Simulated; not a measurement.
# λ, α²F and ρ(T) of VW2 in the C11b ordering, part 2 of 3

How good a conductor is VW2 in the C11b ordering when only phonons scatter, and how much computing does the answer need?

DFT LDA, scalar-relativistic, plane waves, PAW.

So far. Step 2 (Rough relaxation): The largest force is now 0.013 eV/Å and the largest stress component 0.12 GPa. Step 3 (Relaxation): The largest force is now 0.0046 eV/Å and the largest stress component 0.0096 GPa. The relaxed cell has a = 3.068, c = 9.166 Å (conventional setting).

The structure was built from a prototype and need not be the compound's stable phase.

## (4) Tight relaxation

Phonons are second derivatives about the minimum, so the remaining forces must be small: the thresholds are tightened.

input.yaml reads:

```yaml
crystal:
  lattice:
    - [3.0677058386, 0.0, 0.0]
    - [0.0, 3.0677058386, 0.0]
    - [1.5338529193, 1.5338529193, 4.5831386895]
  atoms:
    - { symbol: V, position: [0.0, 0.0, 0.0] }
    - { symbol: W, position: [0.6641703587, 0.6641703587, 0.6716592826] }
    - { symbol: W, position: [0.3358296413, 0.3358296413, 0.3283407174] }
kpoints:
  mp_grid: { grid: [10, 10, 10] }
hamiltonian:
  xc: lda
scf:
  occupations: { method: methfessel_paxton, width: 0.2 }
output:
  forces: true
  stress: true
  eigenvalues: true
relax:
  adjacent_minimum: "off"
  f_tol: 0.001
  max_steps: 60
  cell: { stress_tol: 0.01 }
```

The run is started by

```
$ dft run input.yaml --threads 4 --pin off --max-ram 8192MiB --backend cpu --events-out ev --progress --plain --runs-dir out
```

Numbers of over 12 decimals in the logs are rounded to 6 here.

Output:

```text
[the first part of the log is left out]
  E_paw        = -17681.210654  (= ΣΔE_a)
  E_vpaw       = -459.201492  (= ΣTr[D̂ρ^β])
  E_aug_tail   = 0.000131  (compensation charges beyond the density's cutoff)
  E_ewald      = -4795.550187
  E_core_change = 0.912456  (= ΣΔE_core)
  E_smearing   = 0.001934  (= −TS)
  E_closure    = 0.000000  (closes the sum)
  Σ components = -23120.460911   (vs F -23120.460911, Δ=0.00e0)
--- Forces (eV/Å), atoms counted from 1 ---
  atom   1  V      0.00000000     0.00000000     0.00000000
[...]
-0.000000      -0.001060      -0.000000
       -0.000000      -0.000000      -0.002430
  P = ⅓ Tr σ = -0.0015 GPa (-0.015 kbar)
--- Band table (eV; the first three rows and the last of 102) ---
[...]
--- Relaxed structure (3 steps of the walk, 2 accepted, 1 SCFs on fresh bases) ---
[...]
cell:  # Å, volume = 43.1292 Å³
    - [3.067455, 0.0, 0.0]
    - [0.0, 3.067455, 0.0]
    - [1.533728, 1.533728, 4.583686]
  atoms:
    - { symbol: V, position: [0, 0, 0.0] }
    - { symbol: W, position: [0.664154, 0.664154, 0.671691] }
    - { symbol: W, position: [0.335846, 0.335846, 0.328309] }
```

Run time: 5.6 s. Hardware: 4 threads of Intel Xeon Platinum 8375C at 2.90GHz (Ice Lake), shared host; peak memory 0.5 GiB.

Little changed from the start: no atom moved by 0.005 Å and no cell edge by 0.1 %.

Numbers from this step:

```yaml
pressure: -0.001517 GPa
```

The largest force is now 3.7e-4 eV/Å and the largest stress component 0.0024 GPa, small enough for phonons.

## (5) Lattice stability: q 2×2×2, k 6×6×6

Couplings are defined for a stable lattice alone, so phonons come first.

input.yaml reads:

```yaml
crystal:
  lattice:
    - [3.0674551834, 0.0, 0.0]
    - [0.0, 3.0674551834, 0.0]
    - [1.5337275917, 1.5337275917, 4.5836856212]
  atoms:
    - { symbol: V, position: [0.0, 0.0, 0.0] }
    - { symbol: W, position: [0.6641542877, 0.6641542877, 0.6716914246] }
    - { symbol: W, position: [0.3358457123, 0.3358457123, 0.3283085754] }
kpoints:
  mp_grid: { grid: [6, 6, 6] }
hamiltonian:
  xc: lda
scf:
  occupations: { method: methfessel_paxton, width: 0.2 }
output:
  eigenvalues: true
phonons:
  method: dfpt
  qmesh: [2, 2, 2]
  temperatures: { t_max: 1000, t_step: 50 }
  qpath:
    path:
      - [[0.0, 0.0, 0.0], [0.5, 0.5, 0.5], [0.5, 0.5, 0.75], [0.5, 0.0, 0.5], [0.0, 0.0, 0.0], [0.0, 0.0, 0.5], [0.44401949, 0.0, 0.72200975]]
      - [[0.55598051, 0.0, 0.27799025], [0.0, 0.0, 0.0]]
      - [[0.5, 0.5, 0.5], [0.55598051, 0.44401949, 0.5]]
      - [[0.44401949, 0.44401949, 0.94401949], [0.0, 0.0, 0.5]]
    npoints: 10
```

Output:

```text
[...]
Crystal: 3 atoms, lattice volume = 43.129 Å³
Basis set: ecut = 420 eV, 859 PW (Γ), exchange–correlation on 72×72×72 points (8 copies of the dense FFT grid, shifted against one another)
Bands: 25, of which v1, the nominal top of the filled ones, is band 21 counted from 1 (20 counted from 0)
Symmetry: 16 space group operations
k-points: 30 of 216
[...]
SCF iter   1: F=—  HF=-23120.459428 eV  |F-HF|=—  |Δ(HF+E_count)|=         —  Δρ=1.15e-2  dr2=7.73e-2  ethr=1.77e-3  ⟨swp⟩=5.2  Hψ=6456  notcnv=0
automatic band count: the SCF goes on with 29 bands, as 25 were too few: they end inside the smearing window of the response
[...]
SCF iter   2: F=—  HF=-23120.455353 eV  |F-HF|=—  |Δ(HF+E_count)|=   4.08e-3  S|Δr|=    0.00e0  Δρ=6.67e-3  dr2=2.73e-2  ethr=1.88e-4  ⟨swp⟩=1.0  Hψ=1110  notcnv=0
[...]
SCF iter   9: F=-23120.452923 eV  HF=-23120.452923 eV  |F-HF|=1.09e-11  |Δ(HF+E_count)|=  3.64e-12  S|Δr|=    0.00e0  Δρ=4.30e-8  dr2=9.91e-13  ethr=1.00e-12  ⟨swp⟩=9.5  Hψ=3637  notcnv=0
SCF 1 converged in 9 iterations: F = -23120.452923 eV  dr2 = 9.91e-13
[...]
phonons: the bands overlap, so this run is a metal and interpolates without the dipole-dipole term. If the crystal is really an insulator or semiconductor, its LO-TO splitting is missing
NSCF: frozen V_eff on 30 k-points
[...]
DFPT response loops at q = (0, 0, 0) (fractional): preconditioner auto → Kerker (q_TF=auto, 2.705 Å⁻¹) (partly filled bands, converged f_vac=0.000); β = 1.00, the filter's whole step (`scf.mixing.beta` (0.50) is not read by the response loops under this deck's `scf.mixing.preconditioner`; to damp them name `kerker` or `kerker_dos`, under which they read `scf.mixing.beta`, and type it under 1.00, their step now; both keys bind the ground state too); Broyden in place of MSR1
[...]
SCF converged after 9 iterations
Stability not checked: this state was not tested for a lower state beside it, because cold or Methfessel-Paxton smearing, or corrected tetrahedra, fill the levels in a way that the test cannot read (fill_not_monotonic; see scf.lower_state_search)
Free energy (F): -23120.452923 eV
[...]
Internal energy: -23120.450239 eV  (E = F + TS)
E sigma→0 (E₀):  -23120.452252 eV
Entropy (-TS):   -0.002684 eV (-0.895 meV/atom)
Fermi energy:    21.161581 eV
[...]
--- Band table (eV; the first three rows and the last of 30) ---
  k-point 0: bands = [... 17 lower, 20.8205, 20.8337, 20.8337, 22.6218, 22.6218, 22.9568, 22.9568, 23.7006, ... 4 higher]
  k-point 1: bands = [... 17 lower, 20.7760, 20.7760, 20.9472, 21.8205, 21.8205, 23.4343, 23.5504, 23.7781, ... 4 higher]
  k-point 2: bands = [... 17 lower, 20.6386, 20.6386, 21.2870, 21.2870, 21.3170, 22.5177, 22.7152, 23.9508, ... 4 higher]
  k-point 29: bands = [... 17 lower, 19.4144, 19.6106, 21.2814, 22.2754, 23.4233, 23.5136, 24.1416, 25.3131, ... 4 higher]
--- Phonons (Γ-DFPT): 4 representative perturbations + reference (Σ response iterations 12) ---
  ASR residual: 1.491e-5 → 0.000e0 eV/Å²; symmetrization residual: 1.415e-6 eV/Å²
  ASR residual per site (eV/Å²): 9.70e-6 1.49e-5 1.49e-5
  Γ frequencies (cm⁻¹): 0.00 0.00 0.00 168.57 168.57 214.78 226.08 226.08 315.94
--- Phonons (arbitrary-q DFPT): 4 irreducible q on the 2×2×2 mesh ---
  q = [0.0000, 0.0000, 0.0000] (star 1, of the zone-centre solve; hermiticity 1.44e-7, symmetrization 9.03e-14): -0.00 -0.00 -0.00 168.57 168.57 214.78 226.08 226.08 315.94
  q = [0.0000, 0.0000, -0.5000] (star 1, 4 solved perturbations in 152 linear systems a pass and spin channel, the states on 46 of 216 k-point pairs; hermiticity 3.18e-7, symmetrization 2.69e-13): 76.89 76.89 117.85 117.85 161.30 188.61 270.71 270.71 316.05
  q = [0.0000, -0.5000, 0.0000] (star 4, 6 solved perturbations on 68 of 216 k-point pairs; hermiticity 2.52e-7, symmetrization 1.73e-14): 133.16 136.56 145.24 154.16 192.79 211.81 240.41 287.94 320.36
[...]
sum rule: each row above includes the acoustic sum rule's correction from the zone centre's row sums; it moved no ω² by more than (0.23 cm⁻¹)²
  mesh force constants: q→R imaginary residual 1.12e-17; ASR residual 1.491e-5 → 0.000e0 eV/Å²; symmetrization residual 1.066e-14 eV/Å²
  interpolated dispersion: 94 rows × 9 modes
  density of states and harmonic sums: on the 22×22×14 q-mesh, interpolated from the force constants of a 2×2×2 supercell (no non-analytic term)
  largest difference from the sums on the solved wave vectors: F 7.02e-2 eV, S 1.02e-4 and C_V 3.23e-5 eV/K
  zero-point energy: 0.111129 eV/cell   skipped modes (ω ≤ 0): 3   left out of the sums: 4.92e-5 of the cell's modes: C_V's classical limit lies that fraction below 3 k_B per atom; for a crystal, a wire or a layer, F and S can be off by more, and a phonons.interpolated_qmesh denser along its periods is the remedy for the sampling
```

Wall time 24 s (4 threads); peak memory 0.65 GiB; 87 s of CPU time.

In the SCF lines HF is the Harris–Foulkes energy and dr2 the Hartree energy of the density residual, in eV; the loop may stop once dr2 is under the threshold and the program's other checks hold. Hψ counts applications of the Hamiltonian.

Numbers from this step:

| Item | Value |
| --- | --- |
| zero point energy | 0.1111 eV/cell |
| share of imaginary modes in the plain interpolation between solved wavevectors | 0 |
| highest frequency, solved or plainly interpolated | 320.8 cm⁻¹ |
| Debye temperature (second moment) | 391 K |

Solved on the 2×2×2 mesh alone; all other wavevectors are interpolated. Phonon branches along the path, in cm⁻¹:

| point | branch 1 | branch 2 | branch 3 | branch 4 | branch 5 | branch 6 | branch 7 | branch 8 | branch 9 |
| --- | --- | --- | --- | --- | --- | --- | --- | --- | --- |
| Γ | 0 | 0 | 0 | 169 | 169 | 215 | 226 | 226 | 316 |
| X | 161 | 161 | 163 | 178 | 201 | 211 | 286 | 295 | 298 |
| P | 161 | 161 | 164 | 176 | 206 | 206 | 292 | 292 | 295 |
| N | 133 | 137 | 145 | 154 | 193 | 212 | 240 | 288 | 320 |
| Γ | 0 | 0 | 0 | 169 | 169 | 215 | 226 | 226 | 316 |
| M | 77 | 77 | 118 | 118 | 161 | 189 | 271 | 271 | 316 |
| S | 140 | 142 | 143 | 150 | 189 | 215 | 240 | 288 | 320 |
| jump to S0 | 140 | 142 | 143 | 150 | 189 | 215 | 240 | 288 | 320 |
| Γ | 0 | 0 | 0 | 169 | 169 | 215 | 226 | 226 | 316 |
| jump to X | 161 | 161 | 163 | 178 | 201 | 211 | 286 | 295 | 298 |
| R | 160 | 162 | 163 | 178 | 200 | 209 | 286 | 294 | 298 |
| jump to G | 160 | 162 | 163 | 178 | 200 | 209 | 286 | 294 | 298 |
| M | 77 | 77 | 118 | 118 | 161 | 189 | 271 | 271 | 316 |

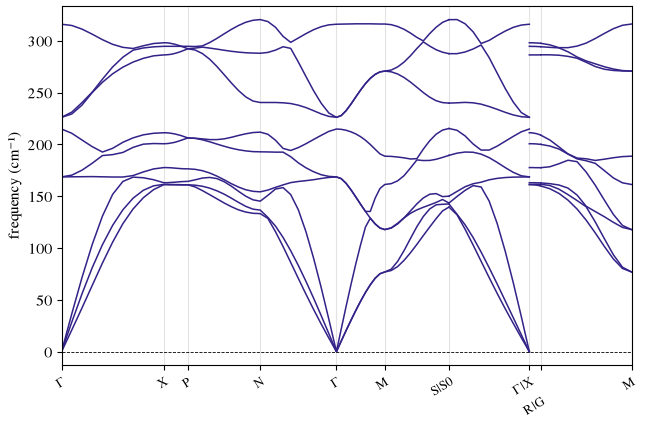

Phonon branches along the path.

Lowest modes at the softest wavevector of the mesh. The modes at q = (0.000, 0.000, 0.500) (shares of kinetic energy by element, %):

| mode | frequency (cm⁻¹) | V % | W % |
| --- | --- | --- | --- |
| 1 | 76.9 | 0 | 100 |
| 2 | 76.9 | 0 | 100 |
| 3 | 117.8 | 28 | 72 |
| 4 | 117.8 | 28 | 72 |
| 5 | 161.3 | 0 | 100 |
| 6 | 188.6 | 3 | 97 |

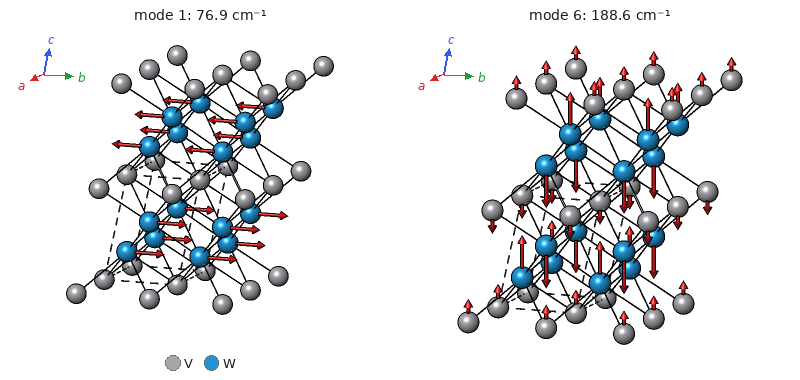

Displacement patterns of modes 1 and 6 at q = (0.000, 0.000, 0.500); arrows are exaggerated. 2×2×2 cells are drawn. The axes are those of the cell as run, not the conventional ones. Some periodic images of atoms are drawn too.

Among the solved wavevectors the lowest mode, translations apart, is 76.9 cm⁻¹, so these are real on this k mesh.

## (6) Coupling and resistivity: q 2×2×2, k 6×6×6, scattering 8×8×8

The cheapest meshes give a first estimate and the cost of a run.

Edit input.yaml of step 5 so:

```diff
@@ -28 +28,5 @@
     npoints: 10
+  electrical_resistivity:
+    mesh: [8, 8, 8]
+    temperatures: [20.0, 50.0, 77.0, 100.0, 150.0, 200.0, 300.0, 400.0, 600.0, 800.0]
+  electron_occupations: "off"
```

Output:

```text
[...]
Crystal: 3 atoms, lattice volume = 43.129 Å³
Basis set: ecut = 420 eV, 859 PW (Γ), exchange–correlation on 72×72×72 points (8 copies of the dense FFT grid, shifted against one another)
Bands: 25, of which v1, the nominal top of the filled ones, is band 21 counted from 1 (20 counted from 0)
Symmetry: 16 space group operations
k-points: 30 of 216
[...]
SCF iter   1: F=—  HF=-23120.459428 eV  |F-HF|=—  |Δ(HF+E_count)|=         —  Δρ=1.15e-2  dr2=7.73e-2  ethr=1.77e-3  ⟨swp⟩=5.2  Hψ=6456  notcnv=0
[...]
SCF iter   9: F=-23120.452923 eV  HF=-23120.452923 eV  |F-HF|=1.09e-11  |Δ(HF+E_count)|=  3.64e-12  S|Δr|=    0.00e0  Δρ=4.30e-8  dr2=9.91e-13  ethr=1.00e-12  ⟨swp⟩=9.5  Hψ=3637  notcnv=0
SCF 1 converged in 9 iterations: F = -23120.452923 eV  dr2 = 9.91e-13
[...]
Bands: 29, of which v1, the nominal top of the filled ones, is band 21 counted from 1 (20 counted from 0)
SCF iter   1: F=—  HF=-23120.459428 eV  |F-HF|=—  |Δ(HF+E_count)|=         —  Δρ=1.15e-2  dr2=7.73e-2  ethr=1.77e-3  ⟨swp⟩=5.2  Hψ=3398  notcnv=0
[...]
SCF iter   9: F=-23120.452923 eV  HF=-23120.452923 eV  |F-HF|=3.64e-12  |Δ(HF+E_count)|=  3.64e-12  S|Δr|=    0.00e0  Δρ=4.27e-8  dr2=9.85e-13  ethr=1.00e-12  ⟨swp⟩=2.5  Hψ=1577  notcnv=0
SCF 2 converged in 9 iterations: F = -23120.452923 eV  dr2 = 9.85e-13
[...]
SCF converged after 9 iterations
[...]
Free energy (F): -23120.452923 eV
[...]
Internal energy: -23120.450239 eV  (E = F + TS)
E sigma→0 (E₀):  -23120.452252 eV
Entropy (-TS):   -0.002684 eV (-0.895 meV/atom)
Fermi energy:    21.161581 eV
[...]
--- Band table (eV; the first three rows and the last of 30) ---
  k-point 0: bands = [... 17 lower, 20.8205, 20.8337, 20.8337, 22.6218, 22.6218, 22.9568, 22.9568, 23.7006, ... 4 higher]
  k-point 1: bands = [... 17 lower, 20.7760, 20.7760, 20.9472, 21.8205, 21.8205, 23.4343, 23.5504, 23.7781, ... 4 higher]
  k-point 2: bands = [... 17 lower, 20.6386, 20.6386, 21.2870, 21.2870, 21.3170, 22.5177, 22.7152, 23.9508, ... 4 higher]
  k-point 29: bands = [... 17 lower, 19.4144, 19.6106, 21.2814, 22.2754, 23.4233, 23.5136, 24.1416, 25.3131, ... 4 higher]
[...]
ASR residual: 1.394e-5 → 0.000e0 eV/Å²; symmetrization residual: 1.425e-7 eV/Å²
  ASR residual per site (eV/Å²): 1.39e-5 8.78e-6 8.78e-6
  Γ frequencies (cm⁻¹): 0.00 0.00 0.00 168.57 168.57 214.78 226.08 226.08 315.94
--- Phonons (arbitrary-q DFPT): 4 irreducible q on the 2×2×2 mesh ---
[...]
interpolated dispersion: 94 rows × 9 modes
[...]
--- Electrical resistivity: potentials and phonons of a 2×2×2 supercell ---
  scattering by harmonic phonons alone, with no dipole-dipole term; scattering by other electrons, impurities, surfaces and spin disorder is left out, and so is spin–orbit coupling
  the resistivity is that of a variational response, whose dependence on the energy is improved iteratively
  at the Fermi level of each mesh (of a tensor a third of its trace):
           mesh   spin    states/(eV spin)  plasma energy (eV)         λ      λ_tr    ħω_log (meV)
          8×8×8                     0.6787              7.2076    0.2013    0.2040          22.718
          4×4×4                     0.7157              5.5927    0.2102    0.2155          23.447
  resistivity on the deck's mesh, µΩ·cm:
     T (K)       trace/3  mesh converged            xx            yy            zz    lowest order   relaxation time
     20.00     1.5647e-3              no     1.5424e-3     1.5424e-3     1.6094e-3       4.2571e-3         2.4001e-3
     50.00     9.8003e-2              no     9.6175e-2     9.6175e-2     1.0166e-1       1.4013e-1         1.0861e-1
     77.00     3.7699e-1              no     3.6841e-1     3.6841e-1     3.9416e-1       4.6487e-1         4.0653e-1
    100.00     7.1851e-1              no     7.0055e-1     7.0055e-1     7.5441e-1       8.3232e-1         7.6686e-1
    150.00      1.5883e0              no      1.5436e0      1.5436e0      1.6776e0        1.7223e0          1.6744e0
    200.00      2.4732e0              no      2.3994e0      2.3994e0      2.6208e0        2.6201e0          2.5944e0
    300.00      4.1620e0              no      4.0316e0      4.0316e0      4.4230e0        4.3587e0          4.3517e0
    400.00      5.7827e0              no      5.5972e0      5.5972e0      6.1537e0        6.0480e0          6.0414e0
    600.00      8.9575e0              no      8.6612e0      8.6612e0      9.5500e0        9.3841e0          9.3559e0
    800.00      1.2135e1              no      1.1725e1      1.1725e1      1.2956e1        1.2754e1          1.2677e1
  mean free path at 20 K (of a tensor a third of its trace): 106308 nm by what each carries, 51260 by the Fermi surface alone
  Hall coefficient in a weak field at 20 K (a third of the trace): 1.301e-10 m³/C (how far it moves between the two finest meshes is not known); by each state's relaxation time: 9.671e-11 m³/C; by a constant relaxation time: 1.697e-10 m³/C
[...]
the resistivity times a path that all electrons share, by the Fermi surface of the deck's mesh alone (a third of the trace): 8.022e-16 Ω·m²
  not converged in the mesh (λ; λ_tr; the resistivity at 20 K by 54.70 %; the resistivity at 50 K by 51.16 %; the resistivity at 77 K by 73.55 %; the resistivity at 100 K by 83.40 %; the resistivity at 150 K by 94.21 %; the resistivity at 200 K by 98.72 %; the resistivity at 300 K by 101.98 %; the resistivity at 400 K by 103.64 %; the resistivity at 600 K by 107.49 %; the resistivity at 800 K by 111.25 %): between ne [...]
  vibrations of 8 cells: unjudged by the run; compare a larger repeat
  the changes of the potential over all sites missed a rigid shift's by 0.00 % (the site terms' by 0.00 %)
  between the force constants' wavevectors the phonons are obtained by Fourier interpolation alone: phonons.electron_occupations is off
```

Run time: 62 s. Hardware: 4 threads; peak memory 0.79 GiB.

Numbers from this step:

```yaml
resistivity_at_300_k: 4.162 μΩ cm, mean of the axes
coupling_constant_lambda: 0.2013
density_of_states_at_the_fermi_level: 0.6787 states/eV a spin and cell
log_mean_phonon_energy_omega_log: 22.72 meV
transport_coupling_constant_lambda_tr: 0.2045, 0.2045, 0.2031 (xx, yy, zz)
drude_plasma_energy: 7.337, 7.337, 6.941 eV (xx, yy, zz)
resistivity_times_mean_free_path: 7.858, 7.858, 8.35 × 10⁻¹⁶ Ω m² (xx, yy, zz)
second_moment_phonon_energy_omega: 26.34 meV, from the broadened α²F curve
```

Phonon-limited, linearised Boltzmann equation on a 8x8x8 mesh. Resistivity against temperature; values in μΩ cm:

| temperature (K) | along x | along z |
| --- | --- | --- |
| 20 | 0.00154 | 0.00161 |
| 50 | 0.0962 | 0.102 |
| 77 | 0.368 | 0.394 |
| 100 | 0.701 | 0.754 |
| 150 | 1.54 | 1.68 |
| 200 | 2.40 | 2.62 |
| 300 | 4.03 | 4.42 |
| 400 | 5.60 | 6.15 |
| 600 | 8.66 | 9.55 |
| 800 | 11.7 | 13.0 |

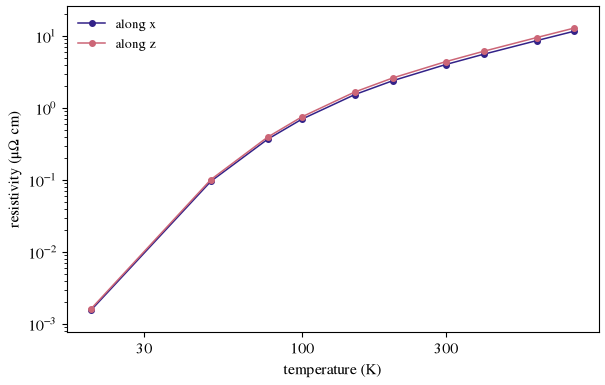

Resistivity against temperature.

By its own test the run is not converged in the mesh. λ = 0.201 and 4.16 μΩ cm at 300 K. The run's own test puts 102 % between its two finest meshes on the component of the resistivity at 300 K that moves most, so it is not converged.

## (7) Resistivity: q 2×2×2, k 8×8×8, scattering 12×12×12

The next rung changes the k mesh of the density and its response; the scattering mesh, which samples the Fermi surface.

Edit input.yaml of step 6 so:

```diff
@@ -10,3 +10,3 @@
 kpoints:
-  mp_grid: { grid: [6, 6, 6] }
+  mp_grid: { grid: [8, 8, 8] }
 hamiltonian:
@@ -29,4 +29,3 @@
   electrical_resistivity:
-    mesh: [8, 8, 8]
+    mesh: [12, 12, 12]
     temperatures: [20.0, 50.0, 77.0, 100.0, 150.0, 200.0, 300.0, 400.0, 600.0, 800.0]
-  electron_occupations: "off"
```

Output:

```text
[...]
Crystal: 3 atoms, lattice volume = 43.129 Å³
Basis set: ecut = 420 eV, 859 PW (Γ), exchange–correlation on 72×72×72 points (8 copies of the dense FFT grid, shifted against one another)
Bands: 25, of which v1, the nominal top of the filled ones, is band 21 counted from 1 (20 counted from 0)
Symmetry: 16 space group operations
k-points: 59 of 512
[...]
400.00      5.4793e0              no      5.3694e0      5.3694e0      5.6991e0        5.7789e0          5.7596e0
    600.00      8.5702e0              no      8.3852e0      8.3852e0      8.9403e0        9.0456e0          8.9919e0
    800.00      1.1680e1              no      1.1406e1      1.1406e1      1.2228e1        1.2367e1          1.2244e1
[...]
vibrations of 8 cells: unjudged by the run; compare a larger repeat
[...]
[key lines of the parts left out:]
SCF converged after 9 iterations
Free energy (F): -23120.438083 eV
Fermi energy:    21.268684 eV
```

It took 2.1 min on 4 threads; peak memory 1.4 GiB; 7.9 min of CPU time.

Numbers from this step:

```
zero point energy                                 : 0.1110 eV/cell
highest frequency, solved or plainly interpolated : 319.1 cm⁻¹
resistivity at 300 K                              : 3.917 μΩ cm, mean of the axes
coupling constant λ                               : 0.1809
density of states at the Fermi level              : 0.5935 states/eV a spin and cell
log mean phonon energy ħω_log                     : 22.5 meV
transport coupling constant λ_tr                  : 0.1834, 0.1834, 0.1821 (xx, yy, zz)
Drude plasma energy                               : 7.17, 7.17, 6.929 eV (xx, yy, zz)
resistivity times mean free path                  : 8.376, 8.376, 8.9 × 10⁻¹⁶ Ω m² (xx, yy, zz)
second-moment phonon energy ħω₂                   : 26.2 meV, from the broadened α²F curve
```

By its own test the run is not converged in the mesh. λ = 0.181 and 3.92 μΩ cm at 300 K, against 0.201 and 4.16 in the run with q 2×2×2, k 6×6×6, scattering 8×8×8 (-10.1 % and -5.9 %). N(E_F) moves by -12.6 % and the coupling-weighted phonon energy by -0.5 %; λ goes as N/ω², which would give -11.6 % if the matrix elements stayed. The run's own test puts 26 % between its two finest meshes on the component of the resistivity at 300 K that moves most, more than that change.

(Part 2 of 3 ends here.)

[Logs are printed without paths, hosts, clocks, repeated set-up lines and the standing remarks that a program may print on its own settings, such as how far it seeks lower states.]

[Hosts, paths, dates, database ids (printed as entryN), source tags and the programs' standing remarks are cut or masked in the printed files.]
